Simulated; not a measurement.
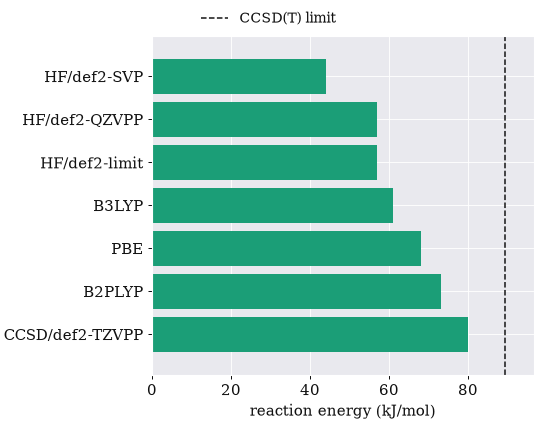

Electronic reaction energy of C₃H₈Si ([SiH3]C1CC1) + HF (F) → C₃H₅F (FC1CC1) + SiH₄ ([SiH4]) (SMILES in brackets) at several levels (functionals in def2-TZVPP unless a basis is named), isolated molecules at PBE0-D4 triple-zeta geometries, minima by their frequencies, no zero-point or thermal terms. The line is frozen-core CCSD(T) at the basis limit (MP2 extrapolated from triple and quadruple zeta, plus CCSD(T) less MP2 in a smaller set). B2PLYP holds a correlation term that converges slowly with the basis, so part of the distance to the limit is basis error. No dispersion term is added to B2PLYP. The distance of HF/def2-SVP and CCSD/def2-TZVPP to the limit includes basis error. The limit lies 6.7 kJ/mol from CCSD(T)/def2-TZVPP, so the line itself is uncertain by a part of that.

**What do zero-point energy and temperature add?**

Zero-point change −3.1 kJ/mol; at 298.15 K and 1 bar the CCSD(T) limit plus thermal terms gives an enthalpy of reaction of 84.0 and a free energy of 84.9 kJ/mol (harmonic PBE0-D4 modes, ideal gas).

**Give the values.**

| level | kJ/mol | less CCSD(T) limit |
| --- | --- | --- |
| HF/def2-SVP | 44.1 | −45.4 |
| HF/def2-QZVPP | 56.9 | −32.6 |
| HF/def2-limit | 56.9 | −32.5 |
| B3LYP | 61.0 | −28.4 |
| PBE | 68.0 | −21.4 |
| B2PLYP | 73.1 | −16.4 |
| CCSD/def2-TZVPP | 80.0 | −9.4 |
| CCSD(T) limit | 89.5 | 0.0 |
